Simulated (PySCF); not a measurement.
# C₄H₅FO (SMILES C/C=C/C(=O)F): what the fields show

```xyz
11

C    -1.6219   -0.6886    0.2061
C    -0.2354   -0.4073   -0.2406
C     0.5530    0.5681    0.2326
C     1.9117    0.7422   -0.2979
O     2.4663    0.1072   -1.1344
F     2.5305    1.7747    0.2962
H    -2.3185   -0.6421   -0.6474
H    -1.6959   -1.7141    0.6053
H    -1.9627    0.0149    0.9783
H     0.1872   -1.0492   -1.0241
H     0.2239    1.2587    1.0133
```

Geometry: PBE0-D3(BJ)/def2-SVP.

All numbers below come from PBE0/def2-SVPD, SCF density, gas phase in PySCF.

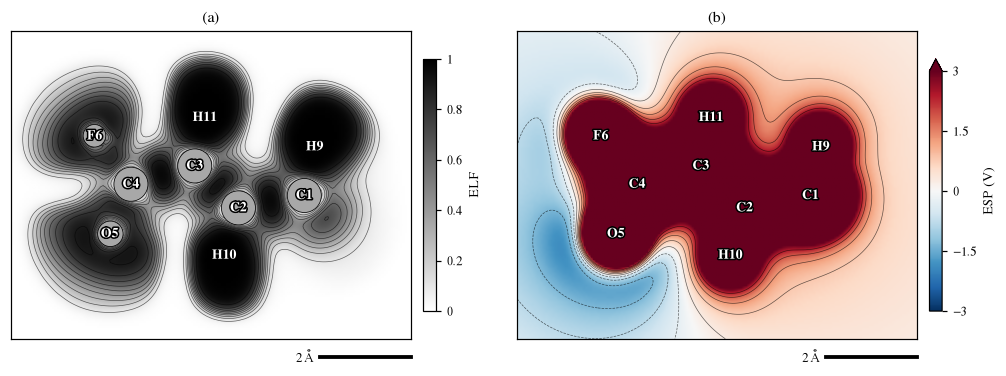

Figure 1. (a) ELF; (b) molecular electrostatic potential on the plane of atoms C3, C4 and F6. Grey discs cover the atomic cores in the ELF map.

### What does the map show?

The section cuts through C, O, F and H sites. C–O (1.19 Å): the ELF peaks at about 0.85 between the atoms: a short, multiple covalent bond. C–C (1.34 Å): the ELF peaks at about 0.95 between the atoms (a short, multiple covalent bond). C–F (1.34 Å): the ELF peaks at about 0.85 between the atoms, as expected for a polar covalent bond. C–H (1.09 Å): the ELF climbs to about 1 towards the hydrogen, as it does in any bond to H (an ordinary covalent bond to hydrogen). C–C (1.47 Å): the ELF peaks at about 0.95 between the atoms, as expected for localised, covalent bonding. The ELF also peaks beside O5 and F6, away from the bonds: lone-pair regions. In this plane, outside the dense part of the molecule, the potential is most negative (−1.9 V) near O5.

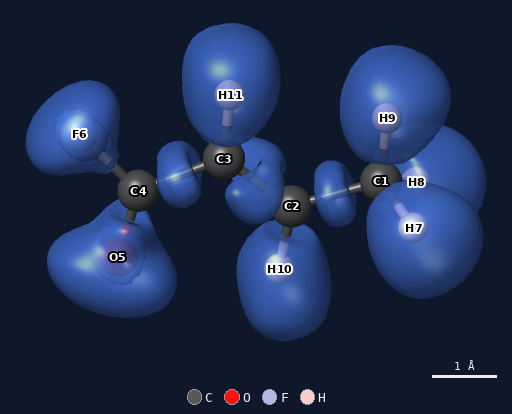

Figure 2. Isosurface of the electron localisation function at 0.75 (blue), seen at a tilt. Only the valence region is drawn (cores and ρ < 0.01 e/Å³ removed).

### Identify the bonds, lone pairs and shells in this picture.

At this value the surface marks out three regions between bonded C–C atoms (shared pairs), five regions around hydrogen nuclei, one region on F in which the atom's valence shell and bonds are merged and one region on O in which the atom's valence shell and bonds are merged.

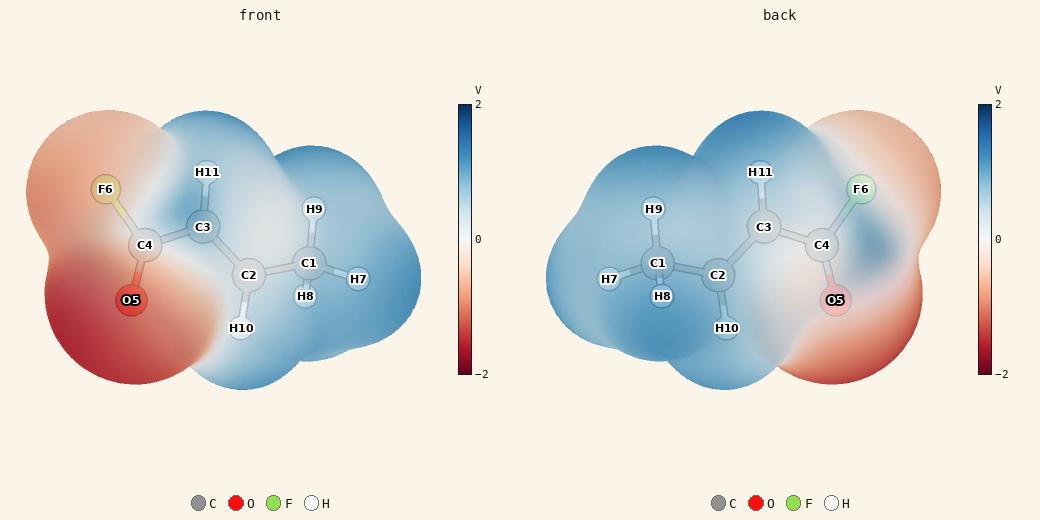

Figure 3. The molecular electrostatic potential painted on the density surface at 0.002 e/bohr³, seen from the front and from behind; the colour scale runs from red (negative) to blue (positive).

### Which sites attract a positive test charge, and which a negative one?

A positive charge is drawn to the negative regions and a negative charge to the positive ones. The most negative region (about −1.6 V, or −37 kcal/mol for a unit charge) lies over O5, the most positive (about +1.3 V, or +30 kcal/mol for a unit charge) over H11. O5 is a likely acceptor of a hydrogen bond.

Cost: the TDDFT PBE0/def2-SVPD run behind this (11 atoms in its input) needed 67 s of wall time on one thread of Arm Neoverse V2, with a peak memory of 0.78 GiB. The host was shared with other jobs, which can slow a run.
